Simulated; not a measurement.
# Run report: Pt, geometry relaxation (part 1 of 2)

The run: geometry relaxation of Pt (slab, 4 atoms in the cell). Method and program: DFT, LDA, PAW with the program's default frozen-core files, scalar-relativistic, no spin polarisation.

It belongs to a series of runs on one base structure; here: atoms relaxed, PAW files.

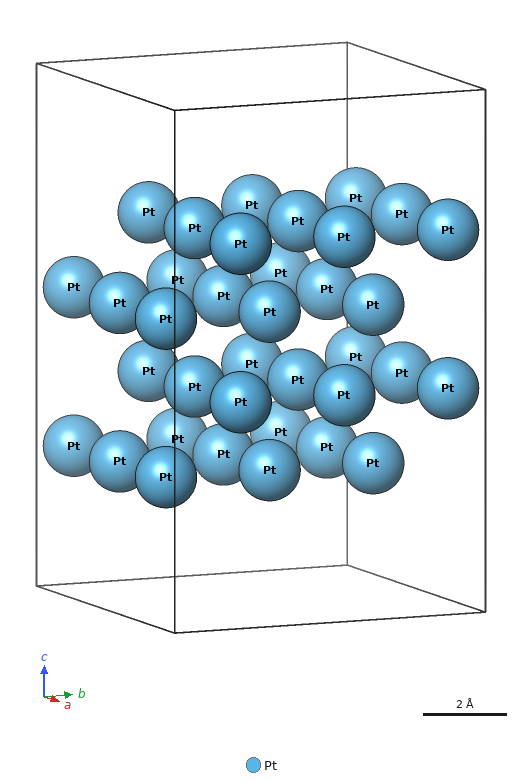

**Figure 1.** The starting structure (spheres-only view of the 3 × 3 repeat of the cell, with the vacuum cut short, seen slightly off an axis).

### Results in brief

- outcome: converged
- electrons treated: 72
- free energy: −48977.7089 eV
- Fermi energy: 6.260 eV
- final volume: 142.84 Å³
- largest force (length of the vector) at the end: 0.001 eV/Å
- hardware: 2 threads of Arm Neoverse V1, 24 GiB of memory available, shared host
- wall time: 63 s (CPU time 2 min)
- peak memory: 0.45 GiB

### Remarks

Warnings of the run: the SCF threshold is looser than advised for the printed stress. Spin–orbit coupling is left out, which matters for Pt.

### Input
```yaml
crystal:
  lattice:
    - [2.7533987117, 0.0, 0.0]
    - [0.0, 2.7533987117, 0.0]
    - [0.0, 0.0, 18.8408]
  atoms:
    - { symbol: Pt, position: [0.25, 0.25, 0.3449948861] }
    - { symbol: Pt, position: [0.75, 0.75, 0.4483316283] }
    - { symbol: Pt, position: [0.25, 0.25, 0.5516683711] }
    - { symbol: Pt, position: [0.75, 0.75, 0.6550051139] }
kpoints:
  mp_grid: { grid: [15, 15, 1] }
scf:
  occupations: { method: fermi_dirac, width: 0.05 }
hamiltonian:
  xc: lda
  pseudopotentials: { kind: paw }
output:
  forces: true
  stress: true
  eigenvalues: true
relax:
  f_tol: 0.01
  max_steps: 40
efield:
  axis: 3
  amplitude: 0
  dipole_correction: true
```

Command:
```bash
dft run input.yaml --threads 2 --pin off --max-ram 4096MiB --backend cpu --events-out ev --progress --plain --runs-dir out
```

### Output
```
Warning: output.stress: scf.convergence.dr2_threshold = 1e-7 eV (the SCF's general default) is looser than the 4e-10 eV advised for a printed stress (1e-10 eV for each atom of the cell: 4). What an SCF threshold leaves in a stress goes as its square root, and in the free energy as the threshold itself, and one threshold admits the most on a small cell: of the crystals measured, under no hybrid functional and no lock of the moments, on runs that ended without the residual-converged pass, on stresses that held no estimate of that error, the worst erred by over 100 MPa in a component at 1e-7 eV an atom and by under 5 at 1e-10. Every solve of this run answers to scf.convergence.dr2_threshold, and the tensor of one is reported: a single SCF on the reported geometry and on this run's grids (its basis.xc_grid and basis.ecutrho_ratio typed), with scf.convergence.dr2_threshold at 4e-10 eV or tighter, prints it and tightens no other solve. Else set scf.convergence.dr2_threshold to 4e-10 eV or tighter. The threshold is an SCF's pass mark: one that does not reach it within its budget of iterations ends unconverged, or closes short of it on a stop that the run arms, and scf.convergence.dr2_threshold's page says what that costs each kind of run
Engine: dft, aarch64-unknown-linux-gnu
Pseudopotentials: kind: paw
Pseudopotential: Pt, paw, valence charge 18, recommended cutoff 420 eV (normal), Pt.paw
Functional definition: SPW92
  exchange = slater_x
  correlation = pw_c
Crystal: 4 atoms, lattice volume = 142.836 Å³
Basis set: ecut = 420 eV, 2827 PW (Γ)
Bands: 44, of which v1, the nominal top of the filled ones, is band 36 counted from 1 (35 counted from 0)
Symmetry: 8 space group operations
k-points: 36 of 225
Non-local potential: Pt, projectors of the file, l = 0: 3, l = 1: 2, l = 2: 2, l = 3: 1
PAW form: soft (Blöchl's): semilocal exchange-correlation on the pseudo side does not see the compensation charge
PAW frozen core: Pt, regenerated for the run's functional, and the local potential with it (the file was generated under x = pbe(κ = 0.804, μ = 0.2195149727645171), c = pbe(β = 0.06672455060314922))
PAW one-centre angular grid: Pt, 590 points (default); XC on 64 Gauss nodes
Initial density: superposition of atomic densities (neutral atoms: chi_scale 0, normalization atom), corrected by the library's trained network
Initial wavefunctions: pseudopotential atomic-orbital guess
Functional: x = slater, c = lda
SCF iter   1: F=—  HF=-48977.716693 eV  |F-HF|=—  |Δ(HF+E_count)|=         —  Δρ=1.01e-2  dr2=6.86e-1  ethr=1.77e-3  p=-0.000 e·Å  D=-1.39e-10 V/Å  ΔV_dip=0.00 eV  dr2_dipole=5.02e-8  V_vac-E_F(+/−)=5.50/5.50 eV  ⟨swp⟩=8.4  Hψ=7167  notcnv=0  defer=17
efield: sawtooth ramp at fractional position 0.9500 (placed from the atoms, in the widest stretch of the axis that holds none; the zero of the levels goes with the place), width 0.1000; the density the first Hamiltonian is built on has a dipole p = -0.000 e·Å; the dipole correction subtracts the counter field D = -1.39e-10 V/Å, which shifts the + side's vacuum level by +0.00 eV against the − side's; the planar-averaged density in the ramp window peaks in size at 2.7e-5 e/Å³
preconditioner: auto → LDOS  [metal: Δε(μ)=0.024 eV  Ē_g=7.718 eV  σ=0.050 eV  W_gap=0.12  n_scr=34 (ndim 8)  ℏωp=19.7 eV  f_vac=0.512  D(μ)=7.27/eV (n_scr^D=62)  β→1.0]
SCF iter   2: F=—  HF=-48977.690111 eV  |F-HF|=—  |Δ(HF+E_count)|=   2.66e-2  Δρ=6.47e-3  dr2=9.30e-2  ethr=9.52e-4  p=-0.000 e·Å  D=-1.12e-5 V/Å  ΔV_dip=0.00 eV  dr2_dipole=2.48e-7  V_vac-E_F(+/−)=5.99/5.99 eV  ⟨swp⟩=2.4  Hψ=2177  notcnv=0  defer=54
SCF iter   3: F=—  HF=-48977.683737 eV  |F-HF|=—  |Δ(HF+E_count)|=   6.37e-3  Δρ=2.64e-3  dr2=8.54e-2  ethr=1.29e-4  p=0.000 e·Å  D=4.98e-7 V/Å  ΔV_dip=-0.00 eV  dr2_dipole=2.61e-8  V_vac-E_F(+/−)=5.90/5.90 eV  ⟨swp⟩=2.7  Hψ=2677  notcnv=0  defer=54
SCF iter   4: F=—  HF=-48977.677356 eV  |F-HF|=—  |Δ(HF+E_count)|=   6.38e-3  Δρ=1.01e-3  dr2=1.90e-3  ethr=1.19e-4  p=-0.000 e·Å  D=-6.13e-6 V/Å  ΔV_dip=0.00 eV  dr2_dipole=6.54e-9  V_vac-E_F(+/−)=6.04/6.04 eV  ⟨swp⟩=2.0  Hψ=2074  notcnv=0  defer=54
SCF iter   5: F=—  HF=-48977.677437 eV  |F-HF|=—  |Δ(HF+E_count)|=   8.18e-5  Δρ=3.89e-4  dr2=3.28e-4  ethr=2.63e-6  p=-0.000 e·Å  D=-1.34e-6 V/Å  ΔV_dip=0.00 eV  dr2_dipole=7.47e-10  V_vac-E_F(+/−)=6.03/6.03 eV  ⟨swp⟩=2.3  Hψ=2558  notcnv=0  defer=54
SCF iter   6: F=—  HF=-48977.677467 eV  |F-HF|=—  |Δ(HF+E_count)|=   2.94e-5  Δρ=9.30e-5  dr2=4.16e-5  ethr=4.56e-7  p=-0.000 e·Å  D=-1.53e-6 V/Å  ΔV_dip=0.00 eV  dr2_dipole=1.24e-10  V_vac-E_F(+/−)=6.03/6.03 eV  ⟨swp⟩=2.0  Hψ=2316  notcnv=0  defer=54
iter 7 did not close the SCF: its close was put off until two iterations running show no level that it waits for move by more than its bar (scf_convergence_deferred on its scf_iter line)
SCF iter   7: F=-48977.677468 eV  HF=-48977.677465 eV  |F-HF|=2.40e-6  |Δ(HF+E_count)|=   1.39e-6  Δρ=4.08e-5  dr2=1.65e-6  ethr=3.47e-9  p=-0.000 e·Å  D=-5.85e-7 V/Å  ΔV_dip=0.00 eV  dr2_dipole=3.49e-11  V_vac-E_F(+/−)=6.02/6.02 eV  ⟨swp⟩=11.5  Hψ=8960  notcnv=0
SCF iter   8: F=-48977.677468 eV  HF=-48977.677468 eV  |F-HF|=8.41e-8  |Δ(HF+E_count)|=   2.79e-6  Δρ=9.39e-6  dr2=2.86e-7  ethr=2.29e-9  p=-0.000 e·Å  D=-2.49e-7 V/Å  ΔV_dip=0.00 eV  dr2_dipole=7.71e-13  V_vac-E_F(+/−)=6.02/6.02 eV  ⟨swp⟩=5.8  Hψ=6509  notcnv=0
SCF 1 converged in 8 iterations: F = -48977.677468 eV  dr2 = 2.86e-7
  greatest PAW one-centre occupation: 1.000 electrons in one spin orbital (limit 2), on the Pt atom at site 1 (counted from 0), in its partial waves of l = 0
relax step   1: F+E_penalty+E_count = -48977.67746815 eV  Δ(F+E_penalty+E_count) = +0.000e0 eV  max|allowed force component| = 4.735e-1 eV/Å  Δτ_max = 0.0000 Å  (8 SCF iters, dr2 threshold 2.50e-6 eV, accepted)
Initial density: handed on by an earlier stage of this run
Initial wavefunctions: those handed on with the density
iter 1 solved again at ethr=2.52e-4 eV; its pass at ethr=3.10e-3 eV (dr2=1.81e-1 eV) is discarded
SCF iter   1: F=—  HF=-48977.694489 eV  |F-HF|=—  |Δ(HF+E_count)|=         —  Δρ=1.27e-2  dr2=1.89e-1  ethr=2.52e-4  p=-0.000 e·Å  D=-2.49e-7 V/Å  ΔV_dip=0.00 eV  dr2_dipole=3.22e-13  V_vac-E_F(+/−)=5.88/5.88 eV  ⟨swp⟩=2.0  Hψ=7065  notcnv=0  defer=54
efield: sawtooth ramp at fractional position 0.9500 (handed on by an earlier solve), width 0.1000; the density the first Hamiltonian is built on has a dipole p = -0.000 e·Å; the dipole correction subtracts the counter field D = -2.49e-7 V/Å, which shifts the + side's vacuum level by +0.00 eV against the − side's; the planar-averaged density in the ramp window peaks in size at 4.5e-6 e/Å³
preconditioner: auto → LDOS  [metal: Δε(μ)=0.001 eV  Ē_g=8.091 eV  σ=0.050 eV  W_gap=0.00  n_scr=34 (ndim 8)  ℏωp=19.7 eV  f_vac=0.527  D(μ)=5.86/eV (n_scr^D=52)  β→1.0]
SCF iter   2: F=—  HF=-48977.687746 eV  |F-HF|=—  |Δ(HF+E_count)|=   6.74e-3  Δρ=6.18e-3  dr2=2.21e-1  ethr=2.52e-4  p=0.000 e·Å  D=1.10e-7 V/Å  ΔV_dip=-0.00 eV  dr2_dipole=1.62e-11  V_vac-E_F(+/−)=6.11/6.11 eV  ⟨swp⟩=3.0  Hψ=2819  notcnv=0  defer=54
SCF iter   3: F=—  HF=-48977.658768 eV  |F-HF|=—  |Δ(HF+E_count)|=   2.90e-2  Δρ=2.29e-3  dr2=1.36e-2  ethr=2.52e-4  p=0.000 e·Å  D=2.05e-7 V/Å  ΔV_dip=-0.00 eV  dr2_dipole=7.13e-12  V_vac-E_F(+/−)=5.95/5.95 eV  ⟨swp⟩=2.2  Hψ=2422  notcnv=0  defer=54
SCF iter   4: F=—  HF=-48977.657808 eV  |F-HF|=—  |Δ(HF+E_count)|=   9.60e-4  Δρ=8.42e-4  dr2=5.29e-3  ethr=1.89e-5  p=-0.000 e·Å  D=-1.10e-6 V/Å  ΔV_dip=0.00 eV  dr2_dipole=3.90e-11  V_vac-E_F(+/−)=5.97/5.97 eV  ⟨swp⟩=2.7  Hψ=2900  notcnv=0  defer=54
SCF iter   5: F=—  HF=-48977.657260 eV  |F-HF|=—  |Δ(HF+E_count)|=   5.48e-4  Δρ=3.44e-4  dr2=2.51e-4  ethr=7.35e-6  p=0.000 e·Å  D=1.06e-6 V/Å  ΔV_dip=-0.00 eV  dr2_dipole=6.38e-15  V_vac-E_F(+/−)=5.96/5.96 eV  ⟨swp⟩=2.2  Hψ=2261  notcnv=0  defer=54
SCF iter   6: F=-48977.657263 eV  HF=-48977.657269 eV  |F-HF|=6.21e-6  |Δ(HF+E_count)|=   9.05e-6  Δρ=8.00e-5  dr2=9.85e-6  ethr=1.95e-8  p=-0.000 e·Å  D=-9.38e-7 V/Å  ΔV_dip=0.00 eV  dr2_dipole=9.47e-13  V_vac-E_F(+/−)=5.96/5.96 eV  ⟨swp⟩=12.2  Hψ=9137  notcnv=0
SCF 2 converged in 6 iterations: F = -48977.657263 eV  dr2 = 9.85e-6
  greatest PAW one-centre occupation: 1.000 electrons in one spin orbital (limit 2), on the Pt atom at site 2 (counted from 0), in its partial waves of l = 0
relax step   2: F+E_penalty+E_count = -48977.65726296 eV  Δ(F+E_penalty+E_count) = +2.021e-2 eV  max|allowed force component| = 6.801e-1 eV/Å  Δτ_max = 0.1565 Å  (6 SCF iters, dr2 threshold 1.40e-5 eV, rejected (line search))
SCF iter   1: F=—  HF=-48977.716192 eV  |F-HF|=—  |Δ(HF+E_count)|=         —  Δρ=6.47e-3  dr2=3.82e-2  ethr=6.91e-4  p=-0.000 e·Å  D=-9.38e-7 V/Å  ΔV_dip=0.00 eV  dr2_dipole=2.83e-11  V_vac-E_F(+/−)=6.02/6.02 eV  ⟨swp⟩=4.6  Hψ=4350  notcnv=0  defer=55
efield: sawtooth ramp at fractional position 0.9500 (handed on by an earlier solve), width 0.1000; the density the first Hamiltonian is built on has a dipole p = -0.000 e·Å; the dipole correction subtracts the counter field D = -9.38e-7 V/Å, which shifts the + side's vacuum level by +0.00 eV against the − side's; the planar-averaged density in the ramp window peaks in size at 6.3e-6 e/Å³
preconditioner: auto → LDOS  [metal: Δε(μ)=0.046 eV  Ē_g=7.946 eV  σ=0.050 eV  W_gap=0.22  n_scr=34 (ndim 8)  ℏωp=19.7 eV  f_vac=0.522  D(μ)=6.40/eV (n_scr^D=60)  β→1.0]
SCF iter   2: F=—  HF=-48977.718774 eV  |F-HF|=—  |Δ(HF+E_count)|=   2.58e-3  Δρ=3.62e-3  dr2=7.21e-2  ethr=5.30e-5  p=0.000 e·Å  D=2.45e-6 V/Å  ΔV_dip=-0.00 eV  dr2_dipole=3.24e-12  V_vac-E_F(+/−)=5.89/5.89 eV  ⟨swp⟩=3.0  Hψ=3812  notcnv=0  defer=58
SCF iter   3: F=—  HF=-48977.708791 eV  |F-HF|=—  |Δ(HF+E_count)|=   9.98e-3  Δρ=1.04e-3  dr2=2.75e-3  ethr=5.30e-5  p=-0.000 e·Å  D=-4.81e-7 V/Å  ΔV_dip=0.00 eV  dr2_dipole=1.40e-11  V_vac-E_F(+/−)=5.98/5.98 eV  ⟨swp⟩=2.1  Hψ=2448  notcnv=0  defer=58
SCF iter   4: F=—  HF=-48977.708816 eV  |F-HF|=—  |Δ(HF+E_count)|=   2.49e-5  Δρ=6.13e-4  dr2=2.33e-3  ethr=3.82e-6  p=0.000 e·Å  D=1.35e-6 V/Å  ΔV_dip=-0.00 eV  dr2_dipole=1.95e-12  V_vac-E_F(+/−)=5.98/5.98 eV  ⟨swp⟩=3.3  Hψ=3377  notcnv=0  defer=58
SCF iter   5: F=—  HF=-48977.708488 eV  |F-HF|=—  |Δ(HF+E_count)|=   3.28e-4  Δρ=1.96e-4  dr2=1.66e-4  ethr=3.23e-6  p=-0.000 e·Å  D=-5.25e-7 V/Å  ΔV_dip=0.00 eV  dr2_dipole=3.59e-12  V_vac-E_F(+/−)=5.99/5.99 eV  ⟨swp⟩=2.0  Hψ=2266  notcnv=0  defer=58
SCF iter   6: F=—  HF=-48977.708488 eV  |F-HF|=—  |Δ(HF+E_count)|=   7.66e-7  Δρ=8.78e-5  dr2=1.60e-5  ethr=2.30e-7  p=0.000 e·Å  D=2.34e-7 V/Å  ΔV_dip=-0.00 eV  dr2_dipole=8.59e-13  V_vac-E_F(+/−)=5.99/5.99 eV  ⟨swp⟩=2.0  Hψ=2316  notcnv=0  defer=58
SCF iter   7: F=—  HF=-48977.708472 eV  |F-HF|=—  |Δ(HF+E_count)|=   1.55e-5  Δρ=2.62e-5  dr2=2.34e-6  ethr=2.23e-8  p=-0.000 e·Å  D=-1.13e-7 V/Å  ΔV_dip=0.00 eV  dr2_dipole=4.28e-17  V_vac-E_F(+/−)=5.99/5.99 eV  ⟨swp⟩=3.2  Hψ=2951  notcnv=0  defer=58
SCF iter   8: F=—  HF=-48977.708472 eV  |F-HF|=—  |Δ(HF+E_count)|=   4.90e-8  Δρ=7.56e-6  dr2=1.09e-7  ethr=3.25e-9  p=-0.000 e·Å  D=-3.48e-8 V/Å  ΔV_dip=0.00 eV  dr2_dipole=5.53e-15  V_vac-E_F(+/−)=5.99/5.99 eV  ⟨swp⟩=2.4  Hψ=2196  notcnv=0  defer=58
SCF iter   9: F=-48977.708472 eV  HF=-48977.708472 eV  |F-HF|=2.47e-9  |Δ(HF+E_count)|=   8.54e-8  Δρ=1.65e-6  dr2=3.66e-9  ethr=1.39e-10  p=-0.000 e·Å  D=-1.52e-8 V/Å  ΔV_dip=0.00 eV  dr2_dipole=7.75e-15  V_vac-E_F(+/−)=5.99/5.99 eV  ⟨swp⟩=12.8  Hψ=6974  notcnv=0
SCF 3 converged in 9 iterations: F = -48977.708472 eV  dr2 = 3.66e-9
relax step   3: F+E_penalty+E_count = -48977.70847225 eV  Δ(F+E_penalty+E_count) = -3.100e-2 eV  max|allowed force component| = 5.891e-2 eV/Å  Δτ_max = 0.0769 Å  (9 SCF iters, accepted)
```
